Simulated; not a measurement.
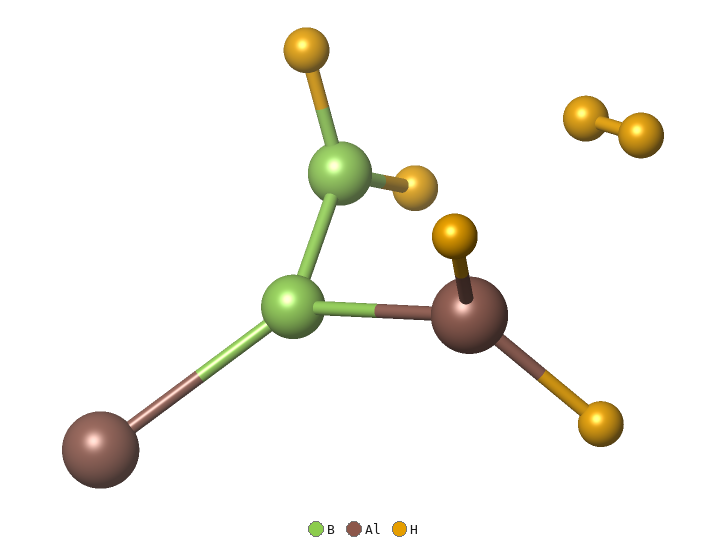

The computed structure is the end point of a PBE0-D4/def2-TZVP optimisation. No frequency run is at hand to confirm it as a minimum. Level of theory: RKS PBE0-D4/def2-TZVPP.

Computed properties:

The species is Al2B2H6.
- HOMO energy (Kohn–Sham orbital): −5.83 eV
- LUMO energy (Kohn–Sham orbital): −3.02 eV
- HOMO–LUMO gap: 2.81 eV
- dispersion correction: −19.7 kJ/mol

The PBE0-D4/def2-TZVPP run behind this (10 atoms in its input) took 4.3 s (wall time) on 2 threads of Arm Neoverse V1. The host was shared with other jobs. The program was a development build.
